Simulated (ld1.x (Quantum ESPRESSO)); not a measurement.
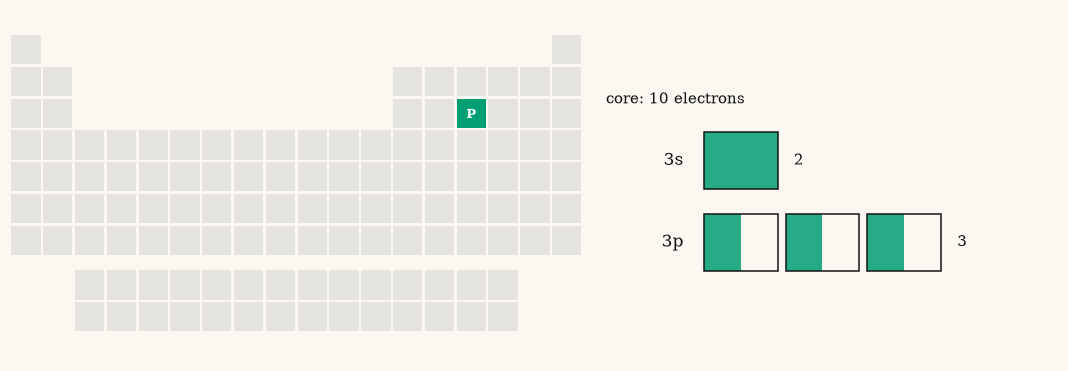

Figure 1. Left, the place of phosphorus in the periodic table; right, the valence shells of the reference configuration: a box for each of the 2l + 1 orbitals, shaded by the share of the shell that is filled, with the electron count at the right.

**Pseudopotential generation, with input and output: P**

System: phosphorus (P, Z = 15), core [Ne], reference valence 3s2 3p3, valence charge 5.
Method: PAW potential, PBEsol, non-relativistic, made with ld1.x (Quantum ESPRESSO) 7.5.

## Input file
```
 &input
   title='P', zed=15., rel=0, dft='PBESOL', iswitch=3,
   config='[Ne] 3s2 3p3 3d-2',
   nld=3, rlderiv=1.95, eminld=-3.0, emaxld=5.0, deld=0.02
 /
 &inputp
   pseudotype=3, lpaw=.true., tm=.true., lloc=-1, rcloc=1.70,
   nlcc=.true., new_core_ps=.true., rcore=1.05,
   which_augfun='PSQ', rmatch_augfun_nc=.true.,
   file_pseudopw='P.UPF', file_wfcaegen='ae.wfc', file_wfcncgen='nc.wfc', file_beta='beta', file_chi='chi', file_wfcusgen='us.wfc'
 /
6
3S  1  0   2.00   0.00  0.80  1.05  0.0
3S  1  0   0.00   3.70  0.80  1.05  0.0
3P  2  1   3.00   0.00  1.35  1.80  0.0
3P  2  1   0.00   0.70  1.35  1.80  0.0
3D  3  2  -2.00   0.40  1.50  1.60  0.0
3D  3  2  -2.00   2.10  1.50  1.60  0.0
 &test
   configts(1)='3s2 3p3'
 /
```

Hardware: 1 CPU thread, shared host.

Launched with:
```bash
ld1.x < P.in > P.out
```

## Log
```
     Program LD1 v.7.5
     --------------------------- All-electron run ----------------------------

     P

     atomic number is 15.00
     dft =PBESOL   lsd =0 sic =0 latt =0  beta=0.20 tr2=1.0E-14
     Exchange-correlation= PBESOL
                           (   1   4  10   8   0   0   0)
     mesh =1147 r(mesh) = 101.18493 a.u. xmin = -7.00 dx = 0.01250
     1 Ry =  13.60569312 eV

     n l     nl                  e(Ry)          e(Ha)          e(eV)
     1 0     1S 1( 2.00)      -152.4311       -76.2156     -2073.9314
     2 0     2S 1( 2.00)       -12.6890        -6.3445      -172.6424
     2 1     2P 1( 6.00)        -9.1392        -4.5696      -124.3453
     3 0     3S 1( 2.00)        -1.0174        -0.5087       -13.8429
     3 1     3P 1( 3.00)        -0.4035        -0.2018        -5.4903

     final scf error:  7.4E-15 reached in  27 iterations

     Etot =    -680.924439 Ry,    -340.462219 Ha,   -9264.448957 eV

     Ekin =     679.843497 Ry,     339.921748 Ha,    9249.741991 eV
     Encl =   -1622.338653 Ry,    -811.169327 Ha,  -22073.041860 eV
     Eh   =     306.209744 Ry,     153.104872 Ha,    4166.195804 eV
     Exc  =     -44.639026 Ry,     -22.319513 Ha,    -607.344892 eV

     normalization and overlap integrals

     s(1S/1S) =  1.000000  <r> =   0.1041  <r2> =    0.0146  r(max) =   0.0684
     s(2S/2S) =  1.000000  <r> =   0.5224  <r2> =    0.3254  r(max) =   0.4187
     s(2P/2P) =  1.000000  <r> =   0.4862  <r2> =    0.2968  r(max) =   0.3559
     s(3S/3S) =  1.000000  <r> =   1.9032  <r2> =    4.2188  r(max) =   1.5753
     s(3P/3P) =  1.000000  <r> =   2.3701  <r2> =    6.7629  r(max) =   1.8302

     ------------------------ End of All-electron run ------------------------

     --------------------- Generating PAW atomic setup --------------------

      Generating local potential from pseudized AE potential:
      Matching radius rcloc =   1.7000

      Local pseudo, rcloc= 1.719 Estimated cut-off energy=     8.23 Ry

      Computing core charge for nlcc:

       r > 1.06 : true rho core
      Core charge pseudized with two Bessel functions
      Integrated core pseudo-charge :   3.85
      Wfc-us  3S rcutus= 1.043  Estimated cut-off energy=   106.54 Ry
      Wfc-us  3S rcutus= 1.043  Estimated cut-off energy=    39.17 Ry
      Wfc-us  3P rcutus= 1.808  Estimated cut-off energy=    22.85 Ry
      Wfc-us  3P rcutus= 1.808  Estimated cut-off energy=    25.12 Ry
      Wfc-us  3D rcutus= 1.595  Estimated cut-off energy=    42.02 Ry
      Wfc-us  3D rcutus= 1.595  Estimated cut-off energy=    45.18 Ry

     Required augmentation: PSQ   radius:    1.800000

     Q pseudized with Bessel functions
     Expected ecutrho=     573.0735 due to l1=  0   l2=  2

     Estimated PAW energy =  -53.782642 Ryd

     The PAW screened D coefficients
    -3.77605    -1.61090     0.00000     0.00000     0.00000     0.00000
    -1.61090     0.38834     0.00000     0.00000     0.00000     0.00000
     0.00000     0.00000     0.31876     0.30507     0.00000     0.00000
     0.00000     0.00000     0.30507     0.29485     0.00000     0.00000
     0.00000     0.00000     0.00000     0.00000    -0.14768    -0.16898
     0.00000     0.00000     0.00000     0.00000    -0.16898    -0.17962

     The PAW descreened D coefficients (US)
    -5.90053    -1.33032     0.00000     0.00000     0.00000     0.00000
    -1.33032     1.17271     0.00000     0.00000     0.00000     0.00000
     0.00000     0.00000     0.23772     0.21560     0.00000     0.00000
     0.00000     0.00000     0.21560     0.19768     0.00000     0.00000
     0.00000     0.00000     0.00000     0.00000    -0.04943    -0.03559
     0.00000     0.00000     0.00000     0.00000    -0.03559     0.00431

     ------------------- End of pseudopotential generation -------------------

     --------------------------- All-electron run ----------------------------

     P

     atomic number is 15.00
     dft = SLA  PW   PSX  PSC   lsd =0 sic =0 latt =0  beta=0.20 tr2=1.0E-14
     Exchange-correlation=  SLA  PW   PSX  PSC
                           (   1   4  10   8   0   0   0)
     mesh =1147 r(mesh) = 101.18493 a.u. xmin = -7.00 dx = 0.01250
     1 Ry =  13.60569312 eV

     n l     nl                  e(Ry)          e(Ha)          e(eV)
     1 0     1S 1( 2.00)      -152.4311       -76.2156     -2073.9314
     2 0     2S 1( 2.00)       -12.6890        -6.3445      -172.6424
     2 1     2P 1( 6.00)        -9.1392        -4.5696      -124.3453
     3 0     3S 1( 2.00)        -1.0174        -0.5087       -13.8429
     3 1     3P 1( 3.00)        -0.4035        -0.2018        -5.4903

     final scf error:  7.4E-15 reached in  27 iterations

     Etot =    -680.924439 Ry,    -340.462219 Ha,   -9264.448957 eV

     Ekin =     679.843497 Ry,     339.921748 Ha,    9249.741991 eV
     Encl =   -1622.338653 Ry,    -811.169327 Ha,  -22073.041860 eV
     Eh   =     306.209744 Ry,     153.104872 Ha,    4166.195804 eV
     Exc  =     -44.639026 Ry,     -22.319513 Ha,    -607.344892 eV

     normalization and overlap integrals

     s(1S/1S) =  1.000000  <r> =   0.1041  <r2> =    0.0146  r(max) =   0.0684
     s(2S/2S) =  1.000000  <r> =   0.5224  <r2> =    0.3254  r(max) =   0.4187
     s(2P/2P) =  1.000000  <r> =   0.4862  <r2> =    0.2968  r(max) =   0.3559
     s(3S/3S) =  1.000000  <r> =   1.9032  <r2> =    4.2188  r(max) =   1.5753
     s(3P/3P) =  1.000000  <r> =   2.3701  <r2> =    6.7629  r(max) =   1.8302

     ------------------------ End of All-electron run ------------------------

     Computing logarithmic derivative in   1.96054

       Warning: n=1, l=0 expected 0 nodes, found 1
       Setting wfc to zero for this iteration
       (This warning will only be printed once per wavefunction)

       Zero norm: self consistency problem; state:  1 (l=  0, j=0.0)
       Zero norm: self consistency problem; state:  1 (l=  0, j=0.0)

       Warning: n=2, l=1 expected 0 nodes, found 1
       Setting wfc to zero for this iteration
       (This warning will only be printed once per wavefunction)

       Zero norm: self consistency problem; state:  1 (l=  0, j=0.0)
       Zero norm: self consistency problem; state:  2 (l=  1, j=0.0)
       Zero norm: self consistency problem; state:  1 (l=  0, j=0.0)
       Zero norm: self consistency problem; state:  1 (l=  0, j=0.0)

 %%%%%%%%%%%%%%%%%%%%%%%%%%%%%%%%%%%%%%%%%%%%%%%%%%%%%%%%%%%%%%%%%%%%%%%%%%%%%%
     Error in routine new_paw_hamiltonian (1):
     negative rho
 %%%%%%%%%%%%%%%%%%%%%%%%%%%%%%%%%%%%%%%%%%%%%%%%%%%%%%%%%%%%%%%%%%%%%%%%%%%%%%

     stopping ...
```

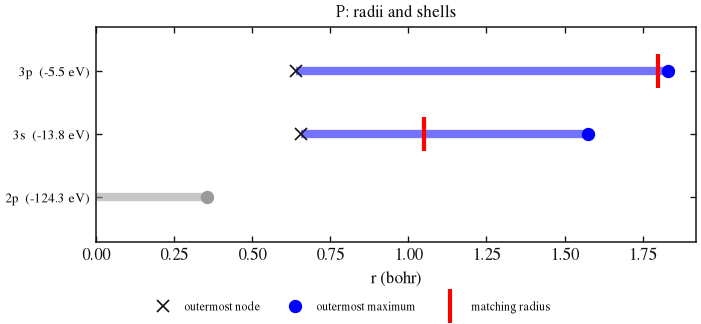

Figure 2. Outer shells of the all-electron reference atom: each bar runs from the outermost node (or the nucleus) to the outermost maximum of u(r); the tick is the radius chosen for the pseudo-wave. Shells without a tick have no pseudo-wave of their own. Levels, nodes and maxima are from ld1.x, non-relativistic.

- Radii against the shells: 3s: 1.05 bohr, between node and maximum; 3p: 1.80 bohr, between node and maximum.

## What the run reported

```tsv
quantity	value
outcome	ended with an error
```

## What went wrong

The generator stopped with the message “new_paw_hamiltonian: negative rho”. In words: the spherical valence density built from the smooth waves and the augmentation charge turned negative at some radius.

The run behind this lasted 0.35 s of wall time on one thread (processor not recorded).
